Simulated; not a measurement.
# MgSe (001) on Rh(100): work function and capacitance, part 5 of 5

How does MgSe (001) on Rh(100) act as a gate dielectric or work-function layer?

Plane-wave DFT, PBE-D3(BJ), built-in PAW.

So far, work function, upper face (eV): step 2 (the bare metal) 5.08; step 3 (10 atoms, units 1) 3.81; step 6 (12 atoms, units 2) 3.94; step 10 (14 atoms, units 3) 3.83.

**14. Film on the metal, relaxed, 18 atoms, units 5**

This step: plane-wave DFT, PBE-D3(BJ), built-in PAW.

System of this step: 5 units of MgSe (001) on Rh(100). The cell holds 18 atoms: 8 Rh, 5 Mg and 5 Se. Its edges and angles: a = 3.861 Å, b = 3.861 Å, c = 37.299 Å, α = 90.0°, β = 90.0°, γ = 90.0°. Regions: metal, 8 atoms (8 Rh); film, 10 atoms (5 Mg and 5 Se). Vacuum lies along c.

The next thickness, treated alike, to see whether the work function has settled and what the added layers screen.

File input.yaml:

```yaml
crystal:
  lattice:
    - [3.86080303, 0.0, 0.0]
    - [0.0, 3.86080303, 0.0]
    - [0.0, 0.0, 37.299071636]
  atoms:
    - { symbol: Rh, position: [0.0, 0.5, 0.2412928688] }
    - { symbol: Rh, position: [0.5, 0.0, 0.2412928688] }
    - { symbol: Rh, position: [0.0, 0.0, 0.291589667] }
    - { symbol: Rh, position: [0.5, 0.5, 0.291589667] }
    - { symbol: Rh, position: [0.0, 0.5, 0.3418864652] }
    - { symbol: Rh, position: [0.5, 0.0, 0.3418864652] }
    - { symbol: Rh, position: [0.0, 0.0, 0.3921832634] }
    - { symbol: Rh, position: [0.5, 0.5, 0.3921832634] }
    - { symbol: Mg, position: [0.5, 0.5, 0.4659384503] }
    - { symbol: Se, position: [0.0, 0.0, 0.4659384503] }
    - { symbol: Mg, position: [0.0, 0.0, 0.5391306205] }
    - { symbol: Se, position: [0.5, 0.5, 0.5391306205] }
    - { symbol: Mg, position: [0.5, 0.5, 0.6123227907] }
    - { symbol: Se, position: [0.0, 0.0, 0.6123227907] }
    - { symbol: Mg, position: [0.0, 0.0, 0.6855149609] }
    - { symbol: Se, position: [0.5, 0.5, 0.6855149609] }
    - { symbol: Mg, position: [0.5, 0.5, 0.7587071312] }
    - { symbol: Se, position: [0.0, 0.0, 0.7587071312] }
kpoints:
  mp_grid: { grid: [10, 10, 1] }
hamiltonian:
  xc: pbe
  dispersion: d3bj
scf:
  occupations: { method: fermi_dirac, width: 0.1 }
  convergence: { dr2_threshold: 1.0e-09 }
efield:
  axis: 3
  dipole_correction: true
  ramp_position: 0.97
  ramp_width: 0.06
relax:
  f_tol: 0.01
  max_steps: 90
  constraints: [{ sites: [0, 1, 2, 3] }]
output:
  write_potential: true
  write_density: true
  volumetric_format: npy
```

Launch:

```console
> dft run input.yaml --threads 4 --pin off --max-ram 12288MiB --backend cpu --events-out ev --progress --plain --runs-dir out
```

Numbers of over 12 decimals in the logs are rounded to 6 here.

Log:

```text
[...]
Crystal: 18 atoms, lattice volume = 555.973 Å³
Basis set: ecut = 420 eV, 10941 PW (Γ), exchange–correlation on 54×54×500 points (8 copies of the dense FFT grid, shifted against one another)
Bands: 160, of which v1, the nominal top of the filled ones, is band 133 counted from 1 (132 counted from 0)
Symmetry: 8 space group operations
[...]
- { symbol: Se, position: [0, 0.0, 0.459595] }
    - { symbol: Mg, position: [0, 0.0, 0.533393] }
    - { symbol: Se, position: [0.5, 0.5, 0.532359] }
    - { symbol: Mg, position: [0.5, 0.5, 0.604270] }
    - { symbol: Se, position: [0, 0.0, 0.605847] }
    - { symbol: Mg, position: [0, 0.0, 0.680135] }
    - { symbol: Se, position: [0.5, 0.5, 0.676659] }
    - { symbol: Mg, position: [0.5, 0.5, 0.746446] }
    - { symbol: Se, position: [0, 0.0, 0.753483] }
[key lines of the parts left out:]
SCF converged after 11 iterations
Free energy (F): -88203.503528 eV
Fermi energy:    5.748914 eV
Dipole field:    D = 0.032827 V/Å  (p = 0.100862 e·Å, saw-weighted, corrected)
Work function:   Φ+ = 3.8485 eV   Φ− = 5.0729 eV
```

The job ended after 7.3 min (4 threads of Arm Neoverse V1, shared host; peak memory 2.6 GiB).

Relaxation path:

```csv
step,energy less that of the first step (eV),largest force component (eV/Å)
1,0.0000,0.8694
2,-0.2426,0.2192
3,-0.2913,0.0746
4,-0.2981,0.0283
5,-0.2982,0.0061
```

The run keeps the 8 symmetry operations that it works with, so distortions that break them were not tested.

The atoms that moved most (Å):

```
atom     dx     dy      dz  length
Mg17  0.000  0.000  -0.457   0.457
Se16  0.000  0.000  -0.330   0.330
Mg13  0.000  0.000  -0.300   0.300
Se12  0.000  0.000  -0.253   0.253
Se14  0.000  0.000  -0.242   0.242
Se10  0.000  0.000  -0.237   0.237
 Mg9  0.000  0.000  -0.233   0.233
Mg11  0.000  0.000  -0.214   0.214
```

The relaxed structure:

```cif
data_structure
_symmetry_space_group_name_H-M 'P 1'
_symmetry_Int_Tables_number 1
_cell_length_a 3.8608
_cell_length_b 3.8608
_cell_length_c 37.2991
_cell_angle_alpha 90.000
_cell_angle_beta 90.000
_cell_angle_gamma 90.000
_cell_volume 555.97
loop_
_atom_site_label
_atom_site_type_symbol
_atom_site_fract_x
_atom_site_fract_y
_atom_site_fract_z
_atom_site_occupancy
Rh1 Rh 0.00000 0.50000 0.24129 1
Rh2 Rh 0.50000 0.00000 0.24129 1
Rh3 Rh 0.00000 0.00000 0.29159 1
Rh4 Rh 0.50000 0.50000 0.29159 1
Rh5 Rh 0.00000 0.50000 0.34218 1
Rh6 Rh 0.50000 0.00000 0.34218 1
Rh7 Rh 0.00000 0.00000 0.39297 1
Rh8 Rh 0.50000 0.50000 0.38908 1
Mg9 Mg 0.50000 0.50000 0.45969 1
Se10 Se 0.00000 0.00000 0.45960 1
Mg11 Mg 0.00000 0.00000 0.53339 1
Se12 Se 0.50000 0.50000 0.53236 1
Mg13 Mg 0.50000 0.50000 0.60427 1
Se14 Se 0.00000 0.00000 0.60585 1
Mg15 Mg 0.00000 0.00000 0.68014 1
Se16 Se 0.50000 0.50000 0.67666 1
Mg17 Mg 0.50000 0.50000 0.74645 1
Se18 Se 0.00000 0.00000 0.75348 1
```

Running mean over 1.876 and then 2.73 Å of the planar mean; the ramp of the sawtooth is left out. The electron's electrostatic potential energy less the Fermi level by z:

```
z (Å)  electron's electrostatic potential energy less the Fermi level (eV)
    4                                                                 5.07
    6                                                                 4.83
    8                                                                -3.60
   10                                                                -12.4
   12                                                                -12.9
   14                                                                -12.3
   16                                                                -6.08
   18                                                                -3.95
   20                                                                -4.18
   22                                                                -4.20
   24                                                                -4.06
   26                                                                -4.43
   28                                                                -3.83
   30                                                                 2.07
   32                                                                 3.83
```

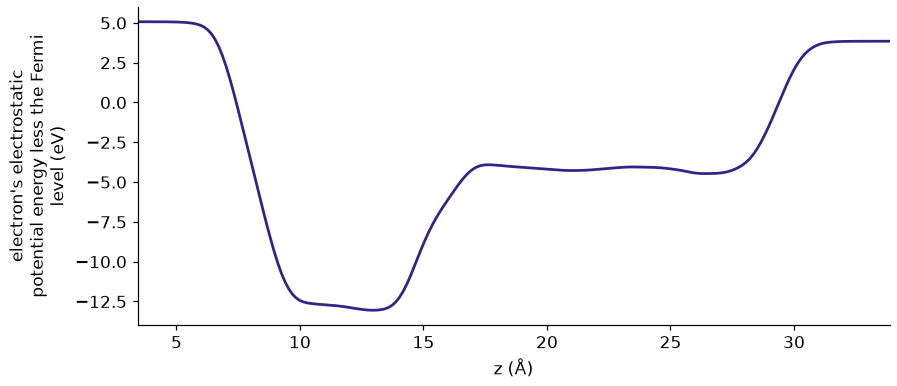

Electron's electrostatic potential energy less the Fermi level, plotted against z.

The relaxation took 5 steps and lowered the energy by 0.30 eV; the largest force on the free atoms ends at 0.0061 eV/Å.

By hand: a sheet of dipoles makes a step −p/(ε₀A) in the electron's potential. With e/ε₀ = 180.95 V·Å, p = 0.1009 e·Å and A = 14.91 Å², that is −180.95 × (0.1009) / 14.91 = -1.224 eV, and the two vacuum levels of the run differ by -1.224 eV.

The work function is now 3.85 eV, -1.23 eV from the bare metal.

**15. Atoms held, 18 atoms, units 5, field 0.1 V/Å**

File input.yaml:

```yaml
crystal:
  lattice:
    - [3.86080303, 0.0, 0.0]
    - [0.0, 3.86080303, 0.0]
    - [0.0, 0.0, 37.299071636]
  atoms:
    - { symbol: Rh, position: [0.0, 0.5, 0.2412928688] }
    - { symbol: Rh, position: [0.5, 0.0, 0.2412928688] }
    - { symbol: Rh, position: [0.0, 0.0, 0.291589667] }
    - { symbol: Rh, position: [0.5, 0.5, 0.291589667] }
    - { symbol: Rh, position: [0.0, 0.5, 0.3421800205] }
    - { symbol: Rh, position: [0.5, 0.0, 0.3421800205] }
    - { symbol: Rh, position: [0.0, 0.0, 0.3929717901] }
    - { symbol: Rh, position: [0.5, 0.5, 0.3890804154] }
    - { symbol: Mg, position: [0.5, 0.5, 0.4596876703] }
    - { symbol: Se, position: [0.0, 0.0, 0.4595950563] }
    - { symbol: Mg, position: [0.0, 0.0, 0.5333928412] }
    - { symbol: Se, position: [0.5, 0.5, 0.5323588147] }
    - { symbol: Mg, position: [0.5, 0.5, 0.6042696464] }
    - { symbol: Se, position: [0.0, 0.0, 0.605846989] }
    - { symbol: Mg, position: [0.0, 0.0, 0.6801352625] }
    - { symbol: Se, position: [0.5, 0.5, 0.6766593877] }
    - { symbol: Mg, position: [0.5, 0.5, 0.7464455088] }
    - { symbol: Se, position: [0.0, 0.0, 0.7534830733] }
kpoints:
  mp_grid: { grid: [10, 10, 1] }
hamiltonian:
  xc: pbe
  dispersion: d3bj
scf:
  occupations: { method: fermi_dirac, width: 0.1 }
  convergence: { dr2_threshold: 1.0e-10 }
efield:
  axis: 3
  dipole_correction: true
  ramp_position: 0.97
  ramp_width: 0.06
  amplitude: 0.1
output:
  write_potential: true
  write_density: true
  volumetric_format: npy
```

Log:

```text
[...]
Crystal: 18 atoms, lattice volume = 555.973 Å³
Basis set: ecut = 420 eV, 10941 PW (Γ)
Bands: 160, of which v1, the nominal top of the filled ones, is band 133 counted from 1 (132 counted from 0)
Symmetry: 8 space group operations
[...]
k-points: 21 of 100
[...]
k-point 0: bands = [... 129 lower, 5.8185, 5.8185, 5.9304, 6.0589, 6.2669, 6.3714, 6.3714, 6.4443, ... 23 higher]
  k-point 1: bands = [... 129 lower, 5.7402, 5.7458, 5.8914, 5.9647, 6.1684, 6.1990, 6.3262, 6.3567, ... 23 higher]
  k-point 2: bands = [... 129 lower, 5.4822, 5.4854, 5.5594, 5.7729, 5.8611, 5.9651, 5.9971, 6.2700, ... 23 higher]
  k-point 20: bands = [... 129 lower, 5.3993, 5.3993, 5.5082, 5.6247, 6.1032, 6.1032, 6.1229, 6.2385, ... 23 higher]
[key lines of the parts left out:]
SCF converged after 18 iterations
Free energy (F): -88203.521930 eV
Fermi energy:    5.672941 eV
Dipole field:    D = 0.087740 V/Å  (p = 0.269582 e·Å, saw-weighted, corrected)
```

Wall time 2.3 min (4 threads); peak memory 3.1 GiB; 9.1 min of CPU time.

The dipole is 0.270 e·Å.

**16. Single point, 18 atoms, units 5, field -0.1 V/Å**

Changes to input.yaml since step 15:

```diff
@@ -37,3 +37,3 @@
   ramp_width: 0.06
-  amplitude: 0.1
+  amplitude: -0.1
 output:
```

Log:

```text
[...]
Crystal: 18 atoms, lattice volume = 555.973 Å³
Basis set: ecut = 420 eV, 10941 PW (Γ)
Bands: 160, of which v1, the nominal top of the filled ones, is band 133 counted from 1 (132 counted from 0)
Symmetry: 8 space group operations
[...]
k-points: 21 of 100
[...]
k-point 0: bands = [... 129 lower, 5.9652, 5.9652, 6.0797, 6.2075, 6.4151, 6.5161, 6.5196, 6.5196, ... 23 higher]
  k-point 1: bands = [... 129 lower, 5.8876, 5.8923, 6.0395, 6.1115, 6.3182, 6.3472, 6.4776, 6.5047, ... 23 higher]
  k-point 2: bands = [... 129 lower, 5.6287, 5.6347, 5.7063, 5.9221, 6.0087, 6.1149, 6.1451, 6.4182, ... 23 higher]
  k-point 20: bands = [... 129 lower, 5.5469, 5.5469, 5.6566, 5.7644, 6.1901, 6.2514, 6.2514, 6.2710, ... 23 higher]
[key lines of the parts left out:]
SCF converged after 20 iterations
Free energy (F): -88203.501779 eV
Fermi energy:    5.821179 eV
Dipole field:    D = -0.022275 V/Å  (p = -0.068440 e·Å, saw-weighted, corrected)
```

The job ended after 2.4 min (4 threads; peak memory 3.1 GiB; 9.4 min of CPU time).

The dipole is -0.0684 e·Å.

**17. Work function against thickness**

This step: plane-wave DFT, PBE-D3(BJ), built-in PAW; work function against the film's thickness.

The runs are now put side by side.

Work function, upper face against units of the film:

```
units of the film  work function, upper face (eV)
             0.00                            5.08
             1.00                            3.81
             2.00                            3.94
             3.00                            3.83
             5.00                            3.85
```

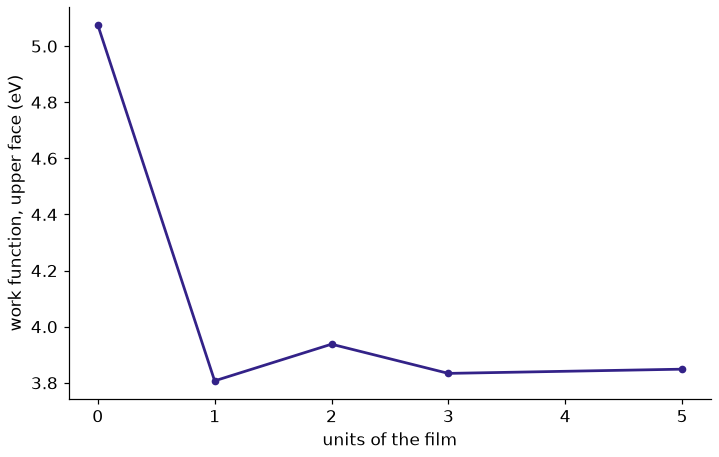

Work function, upper face, plotted against units of the film.

The dipole along the normal by units of the film:

```csv
units of the film,dipole along the normal (e·Å)
0.00,-4.5e-4
1.00,0.103
2.00,0.0936
3.00,0.102
5.00,0.101
```

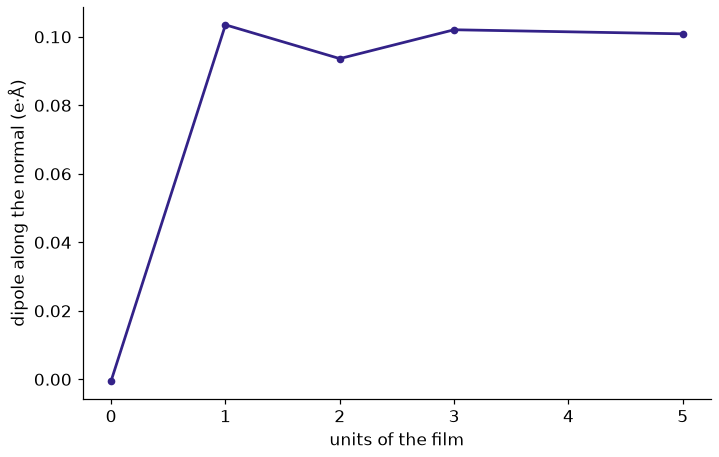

Dipole along the normal against units of the film.

**18. A changed input**

This step: plane-wave DFT, PBE-D3(BJ), built-in PAW.

System of this step: 1 unit of MgSe (001) on Rh(100). The cell holds 10 atoms: 8 Rh, 1 Mg and 1 Se. Its edges and angles: a = 3.861 Å, b = 3.861 Å, c = 26.379 Å, α = 90.0°, β = 90.0°, γ = 90.0°. Regions: metal, 8 atoms (8 Rh); film, 2 atoms (1 Mg and 1 Se). Vacuum lies along c.

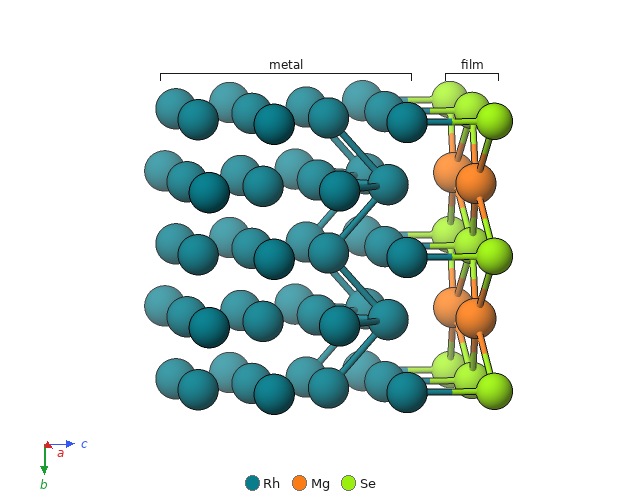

The cell of this step (rhodium blue, magnesium orange, selenium green). 2×2×1 cells are drawn. Some periodic images of atoms are drawn too.

An input spoilt on purpose, to show how the run answers: it repeats the earlier run at 0.1 V/Å, 1 unit with efield.ramp_position from 0.9529 to 0.46, and scf.max_iter set to 75.

File input.yaml:

```yaml
crystal:
  lattice:
    - [3.86080303, 0.0, 0.0]
    - [0.0, 3.86080303, 0.0]
    - [0.0, 0.0, 26.379071636]
  atoms:
    - { symbol: Rh, position: [0.0, 0.5, 0.341179558] }
    - { symbol: Rh, position: [0.5, 0.0, 0.341179558] }
    - { symbol: Rh, position: [0.0, 0.0, 0.4122974466] }
    - { symbol: Rh, position: [0.5, 0.5, 0.4122974466] }
    - { symbol: Rh, position: [0.0, 0.5, 0.4839162803] }
    - { symbol: Rh, position: [0.5, 0.0, 0.4839162803] }
    - { symbol: Rh, position: [0.0, 0.0, 0.5578196931] }
    - { symbol: Rh, position: [0.5, 0.5, 0.5491834183] }
    - { symbol: Mg, position: [0.5, 0.5, 0.645369766] }
    - { symbol: Se, position: [0.0, 0.0, 0.6534322235] }
kpoints:
  mp_grid: { grid: [10, 10, 1] }
hamiltonian:
  xc: pbe
  dispersion: d3bj
scf:
  occupations: { method: fermi_dirac, width: 0.1 }
  convergence: { dr2_threshold: 1.0e-10 }
  max_iter: 75
efield:
  axis: 3
  dipole_correction: true
  ramp_position: 0.46
  ramp_width: 0.0804
  amplitude: 0.1
output:
  write_potential: true
  write_density: true
  volumetric_format: npy
```

Log:

```text
Engine: dft, aarch64-unknown-linux-gnu
Pseudopotentials: kind: paw
Pseudopotential: Rh, paw, valence charge 17, recommended cutoff 420 eV (normal), Rh.paw
Pseudopotential: Mg, paw, valence charge 10, recommended cutoff 420 eV (normal), Mg.paw
Pseudopotential: Se, paw, valence charge 16, recommended cutoff 420 eV (normal), Se.paw
Functional definition: PBE
  parameter kappa = 0.804
  parameter beta = 0.066725
  exchange = pbe_x(kappa = kappa, mu = beta*pi^2/3)
  correlation = pbe_c(beta = beta)
Crystal: 10 atoms, lattice volume = 393.201 Å³
Basis set: ecut = 420 eV, 7745 PW (Γ)
Bands: 98, of which v1, the nominal top of the filled ones, is band 81 counted from 1 (80 counted from 0)
Symmetry: 8 space group operations
Space group: P4mm (ITA 99), of the structure as read, at distance tolerance 7.3e-5 Å
k-points: 21 of 100
Non-local potential: Rh, projectors of the file, l = 0: 3, l = 1: 2, l = 2: 2, l = 3: 1
Non-local potential: Mg, projectors of the file, l = 0: 3, l = 1: 2, l = 2: 1
Non-local potential: Se, projectors of the file, l = 0: 2, l = 1: 2, l = 2: 3, l = 3: 1
PAW form: soft (Blöchl's): semilocal exchange-correlation on the pseudo side does not see the compensation charge
PAW one-centre angular grid: Rh, 590 points (default); XC on 64 Gauss nodes
PAW one-centre angular grid: Mg, 110 points (default); XC on 64 Gauss nodes
PAW one-centre angular grid: Se, 590 points (default); XC on 64 Gauss nodes
Initial density: superposition of atomic densities (neutral atoms: chi_scale 0, normalization atom, screened)
Initial wavefunctions: pseudopotential atomic-orbital guess
Functional: x = pbe(κ = 0.804, μ = 0.219515), c = pbe(β = 0.066725)
Error: efield: ion 4 (Rh) at fractional coordinate 0.4839 along the field axis lies inside the sawtooth ramp with 2 of the planes that the density is read on at each end, [0.4489, 0.5515] — the ramp must sit in vacuum (an ion there feels the fictitious reversed slope); set or move the ramp (efield.ramp_position / ramp_width) or move the geometry
```

Wall time 0.27 s (4 threads); peak memory 0.55 GiB.

The input was rejected at the start.

The program's message: “Error: efield: ion 4 (Rh) at fractional coordinate 0.4839 along the field axis lies inside the sawtooth ramp with 2 of the planes that the density is read on at each end, [0.4489, 0.5515] — the ramp m …”

The fault put into the input: the ramp among the atoms.

**19. The same run with other settings**

Another changed input: it repeats the earlier run at 0.1 V/Å, 1 unit with basis.ecutwfc to 250 eV.

Changes to input.yaml since step 18:

```diff
@@ -24,3 +24,2 @@
   convergence: { dr2_threshold: 1.0e-10 }
-  max_iter: 75
 efield:
@@ -28,3 +27,3 @@
   dipole_correction: true
-  ramp_position: 0.46
+  ramp_position: 0.9529
   ramp_width: 0.0804
@@ -35 +34,3 @@
   volumetric_format: npy
+basis:
+  ecutwfc: "250 eV"
```

Log:

```text
Warning: basis.ecutwfc = 250 eV is below the records' recommended 420 eV, and the density's cutoff is lower with it unless basis.ecutrho_ratio is high enough to keep the records' density cutoff: compare with a run at a higher cutoff
[...]
Crystal: 10 atoms, lattice volume = 393.201 Å³
Basis set: ecut = 250 eV, 3425 PW (Γ)
Bands: 98, of which v1, the nominal top of the filled ones, is band 81 counted from 1 (80 counted from 0)
Symmetry: 8 space group operations
[...]
k-points: 21 of 100
[...]
SCF iter   1: F=—  HF=-58611.610786 eV  |F-HF|=—  |Δ(HF+E_count)|=         —  Δρ=6.98e-2  dr2=2.04e1  ethr=3.10e-3  p=0.092 e·Å  D=4.24e-2 V/Å  ΔV_dip=-1.12 eV  dr2_dipole=4.33e-1  V_vac-E_F(+/−)=6.26/5.02 eV  ⟨swp⟩=8.6  Hψ=8740  notcnv=0  defer=20
[...]
SCF iter  14: F=-58606.019177 eV  HF=-58606.019177 eV  |F-HF|=1.02e-10  |Δ(HF+E_count)|=  8.73e-11  Δρ=7.14e-8  dr2=2.73e-11  ethr=1.00e-12  p=0.195 e·Å  D=8.96e-2 V/Å  ΔV_dip=-2.36 eV  dr2_dipole=1.68e-12  V_vac-E_F(+/−)=4.47/4.47 eV  ⟨swp⟩=12.3  Hψ=6038  notcnv=0
WARN: efield: at this solve's end the planar-averaged density reaches 9.99e-5 e/Å³ inside the ramp window [0.9150, 0.0712] (bound 1e-5 e/Å³), and -7.79e-5 e/Å³ on another of its planes; by the running means of the window's planes the mean density over a ramp is at most 2.12e-5 e/Å³, which is held to the bound (the quickstart, § The vacuum guard, A window that rings); the window's nearer edge stands 6.90 Å from this s [...]
SCF 1 converged in 14 iterations: F = -58606.019177 eV  dr2 = 2.73e-11
[...]
SCF converged after 14 iterations
Free energy (F): -58606.019177 eV
[...]
Internal energy: -58605.555170 eV  (E = F + TS)
E sigma→0 (E₀):  -58605.787173 eV
Entropy (-TS):   -0.464008 eV (-46.401 meV/atom)
Fermi energy:    4.364395 eV
Dipole field:    D = 0.089618 V/Å  (p = 0.194736 e·Å, saw-weighted, corrected)
Work function:   not extracted (applied field tilts the vacuum); planar V_es + V_field profile in the machine report
[...]
Vacuum region:   at the solve's end the planar-averaged density reaches 9.99e-5 e/Å³ inside the ramp window [0.9150, 0.0712] (bound 1e-5 e/Å³), and -7.79e-5 e/Å³ on another of its planes; by the running means of the window's planes the mean density over a ramp is at most 2.12e-5 e/Å³, which is held to the bound (the quickstart, § The vacuum guard, A window that rings)
[...]
--- Band table (eV; the first three rows and the last of 21) ---
  k-point 0: bands = [... 77 lower, 4.5265, 4.5265, 4.6323, 4.8044, 5.0241, 5.0542, 5.0542, 5.3168, ... 13 higher]
  k-point 1: bands = [... 77 lower, 4.4534, 4.4717, 4.5993, 4.6977, 4.9284, 4.9639, 5.0410, 5.0621, ... 13 higher]
  k-point 2: bands = [... 77 lower, 4.1815, 4.2064, 4.2958, 4.4583, 4.5484, 4.6671, 4.6994, 4.9592, ... 13 higher]
  k-point 20: bands = [... 77 lower, 4.1412, 4.1412, 4.1894, 4.5939, 4.7698, 4.7698, 4.7980, 4.9393, ... 13 higher]
```

It took 20 s on 4 threads; peak memory 0.83 GiB; 78 s of CPU time.

```
                     quantity  this run  earlier run  difference
dipole along the normal (e·Å)    0.1947       0.1954     -6.3e-4
```

The dipole moves by under 0.5 % or 5e-5 e·Å.

With this change the program also warns of density in the ramp of the sawtooth; these numbers are not the system's.

**20. Summary of results**

| Item | Value |
| --- | --- |
| work function of the strained metal | 5.08 eV |
| work function with 1 unit | 3.81 eV |
| work function with 2 units | 3.94 eV |
| work function with 3 units | 3.83 eV |
| work function with 5 units | 3.85 eV |
| vacuum-equivalent thickness, 3 units, atoms held | -0.510 Å |

**Reading.** The thickest film changes the work function by -1.23 eV, to 3.85 eV; no ε of the film was obtained. The change is set by the first layers and then levels off. A fall is what compression of the metal's electron tail, or electrons passing from film to metal, would give. In some field runs the program warns of electrons in the vacuum, so the response of those films is left out. Film thickness counts from the metal's top layer to the film's top atom, and the fit includes the thinnest film, which has no interior. The metal is strained by 1.6 % against its tabulated lattice to fit the film, and one registry was run.

[Logs are printed without paths, hosts, clocks, repeated set-up lines and the standing remarks that a program may print on its own settings, such as how far it seeks lower states.]

[Hosts, paths, dates, database ids (printed as entryN), source tags and the programs' standing remarks are cut or masked in the printed files.]

[Maps of the electrostatic potential energy from the program leave out the sawtooth potential of an applied field or a dipole correction, so their vacuum need not be flat; planar profiles and work functions include it.]
